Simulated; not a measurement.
# Run report: SiHBr, geometry relaxation

The run: geometry relaxation of SiHBr, SMILES [SiH]Br. Method and program: RKS PBE0-D4/def2-TZVP.

Figures and captions count atoms from 1; the log counts them from 0 in places.

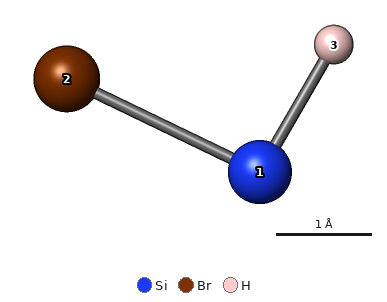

*The starting structure (ball-and-stick view, seen on its broad side; atoms are numbered from 1 in the order of the input).*

Bond lengths as drawn: Br–Si 2.27 Å and H–Si 1.55 Å.

The input:
```yaml
crystal:
  periodic: [false, false, false]
  atoms:
    - { symbol: Si, position_ang: [-0.6298, 0.52923, -0.298187] }
    - { symbol: Br, position_ang: [1.359383, 0.409856, 0.792433] }
    - { symbol: H, position_ang: [-0.740483, -1.003986, -0.507546] }
basis:
  gaussian: { orbitals: def2-TZVP }
hamiltonian:
  xc: pbe0
  dispersion: d4
output:
  forces: true
relax:
  f_tol: 0.003
  max_steps: 120
```

Hardware: 1 thread of Arm Neoverse N1, 98 GiB of memory available, shared host.

Launched with:
```bash
dft run input.yaml --threads 1 --pin off --max-ram 2560MiB --backend cpu --events-out ev --progress --plain --runs-dir out
```

Log:
```
The last accepted step is kept in [file] (removed where the run ends without a failure and the disk answers)
Engine: dft, aarch64-unknown-linux-gnu
Functional definition: PBE0
  parameter a = 0.25
  parameter kappa = 0.804
  parameter beta = 0.06672455060314922
  exchange = (1 - a)*pbe_x(kappa = kappa, mu = beta*pi^2/3) + a*exact_x
  correlation = pbe_c(beta = beta)
725 factors; their error is unknown
mean field evaluation 1: about -77927.7650 eV, gradient 9.6e0 eV
mean field evaluation 2: about -77927.9312 eV, gradient 6.5e0 eV
mean field evaluation 4: about -77928.0750 eV, gradient 4.0e-1 eV
mean field evaluation 8: about -77928.5446 eV, gradient 3.9e-1 eV
mean field evaluation 16: about -77928.5447 eV, gradient 3.9e-5 eV
mean field -77928.54474894 eV, -2863.8211976588 hartree, gradient 3.9e-5 eV, S^2 0.000000; 0 other end points of the search recorded, 0 dependent functions left out
the calculation of the forces begins
reference -77928.54477090 eV, -2863.8211984657 hartree; 25, 25 occupied and 66, 66 virtual orbitals, 725 factors
relax step   1: F+E_penalty+E_count = -77928.59289468 eV  Δ(F+E_penalty+E_count) = +0.000e0 eV  max|allowed force component| = 3.325e-1 eV/Å  Δτ_max = 0.0000 Å  (27 SCF iters, accepted)
these checks for a lower state are left out or cut short: starts, cluster_reference, orbital_swaps, neighbouring_geometries, increment
725 factors; their error is unknown
mean field -77928.55290826 eV, -2863.8214975082 hartree, gradient 1.2e-5 eV, S^2 0.000000; 0 other end points of the search recorded, 0 dependent functions left out
the calculation of the forces begins
reference -77928.55293014 eV, -2863.8214983124 hartree; 25, 25 occupied and 66, 66 virtual orbitals, 725 factors
relax step   2: F+E_penalty+E_count = -77928.60113863 eV  Δ(F+E_penalty+E_count) = -8.244e-3 eV  max|allowed force component| = 1.311e-1 eV/Å  Δτ_max = 0.0287 Å  (30 SCF iters, accepted)
these checks for a lower state are left out or cut short: starts, cluster_reference, orbital_swaps, neighbouring_geometries, increment
725 factors; their error is unknown
mean field evaluation 32: about -77928.5537 eV, gradient 1.2e-5 eV
mean field -77928.55374476 eV, -2863.8215282490 hartree, gradient 1.2e-5 eV, S^2 0.000000; 0 other end points of the search recorded, 0 dependent functions left out
the calculation of the forces begins
reference -77928.55376664 eV, -2863.8215290530 hartree; 25, 25 occupied and 66, 66 virtual orbitals, 725 factors
relax step   3: F+E_penalty+E_count = -77928.60195942 eV  Δ(F+E_penalty+E_count) = -8.208e-4 eV  max|allowed force component| = 2.697e-2 eV/Å  Δτ_max = 0.0108 Å  (32 SCF iters, accepted)
these checks for a lower state are left out or cut short: starts, cluster_reference, orbital_swaps, neighbouring_geometries, increment
725 factors; their error is unknown
mean field -77928.55378738 eV, -2863.8215298154 hartree, gradient 1.2e-5 eV, S^2 0.000000; 0 other end points of the search recorded, 0 dependent functions left out
the calculation of the forces begins
reference -77928.55380926 eV, -2863.8215306194 hartree; 25, 25 occupied and 66, 66 virtual orbitals, 725 factors
relax step   4: F+E_penalty+E_count = -77928.60200551 eV  Δ(F+E_penalty+E_count) = -4.609e-5 eV  max|allowed force component| = 3.900e-4 eV/Å  Δτ_max = 0.0022 Å  (33 SCF iters, accepted)
725 factors; their error is unknown
mean field evaluation 64: about -77928.5538 eV, gradient 3.6e-5 eV
```

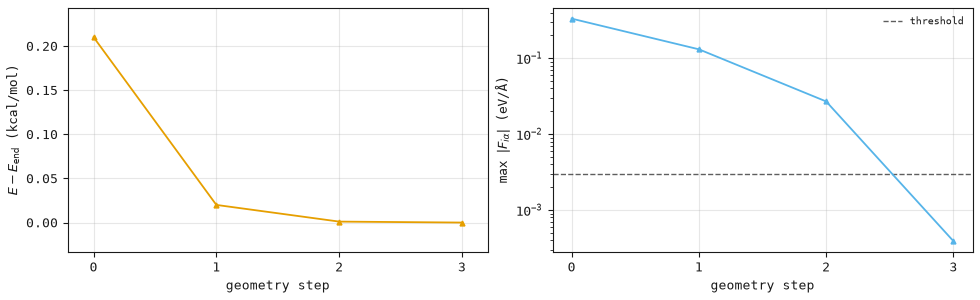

*Progress of the relaxation, step by step (the first geometry is step 0 here and step 1 in the log).*

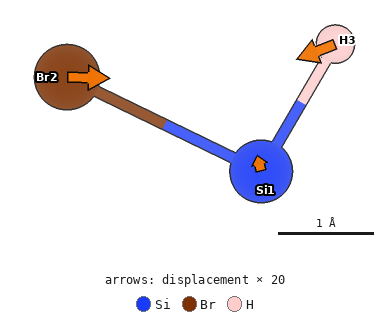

*The starting structure with the displacements as orange arrows, magnified 20 times (ball-and-stick view, seen on its broad side). The two geometries are laid on each other by the best rigid fit.*

After 3 geometry steps the energy has fallen by 0.21 kcal/mol. The largest force component goes from 0.33 to 0.00039 eV/Å. The atom that moves furthest after the best rigid fit is Br2 (0.023 Å). By element the largest moves are Br 0.023 Å, H 0.022 Å, Si 0.009 Å. Among the contacts that change: Si1–Br2 2.272 → 2.245 Å, Si1–H3 1.551 → 1.527 Å. (Atoms are counted from 1 in the order of the input.)

```
mean field -77928.55378738 eV, -2863.8215298154 hartree, gradient 1.2e-5 eV, S^2 0.000000; 1 other end points of the search recorded, 0 dependent functions left out
the calculation of the forces begins
reference -77928.55380926 eV, -2863.8215306194 hartree; 25, 25 occupied and 66, 66 virtual orbitals, 725 factors
Total energy: -77928.60202739 eV, -2863.8233026029 hartree
Atom 0 at    -0.624745     0.521948    -0.296089 Å, force    -0.000295    -0.000271    -0.000190 eV/Å
Atom 1 at     1.340911     0.401453     0.781387 Å, force     0.000124    -0.000119     0.000057 eV/Å
Atom 2 at    -0.727066    -0.988301    -0.498598 Å, force     0.000172     0.000390     0.000133 eV/Å
Dipole moment:    -0.180226    -0.042693    -0.103980 e Å
```

Trajectory as extended XYZ (Å, eV, eV/Å), 4 frames, from step=1 to step=4:
```
3
Properties=species:S:1:pos:R:3:forces:R:3 step=1 energy=-77928.59289
Si   -0.6298    0.5292   -0.2982    0.2546  -0.3303   0.1092
Br    1.3594    0.4099    0.7924   -0.3053  -0.0023  -0.1694
H    -0.7405   -1.0040   -0.5075    0.0507   0.3325   0.0602
3
Properties=species:S:1:pos:R:3:forces:R:3 step=2 energy=-77928.60114
Si   -0.6298    0.5285   -0.2982    0.0587  -0.1311   0.0199
Br    1.3385    0.3959    0.7795   -0.0218   0.0344  -0.0088
H    -0.7196   -0.9893   -0.4946   -0.0369   0.0967  -0.0111
3
Properties=species:S:1:pos:R:3:forces:R:3 step=3 energy=-77928.60196
Si   -0.6235    0.5205   -0.2955   -0.0136   0.0270  -0.0049
Br    1.3416    0.4029    0.7819    0.0041  -0.0086   0.0014
H    -0.7290   -0.9883   -0.4997    0.0095  -0.0184   0.0035
3
Properties=species:S:1:pos:R:3:forces:R:3 step=4 energy=-77928.60201
Si   -0.6247    0.5219   -0.2961   -0.0003  -0.0003  -0.0002
Br    1.3409    0.4015    0.7814    0.0001  -0.0001   0.0001
H    -0.7271   -0.9883   -0.4986    0.0002   0.0004   0.0001
```

Summary:

| quantity | value |
| --- | --- |
| outcome | converged |
| total energy | −77928.6020 eV |
| mean-field energy | −77928.5538 eV |
| largest force (length of the vector) at the end | under 0.001 eV/Å |
| wall time | 19 s |
| peak memory | 0.15 GiB |
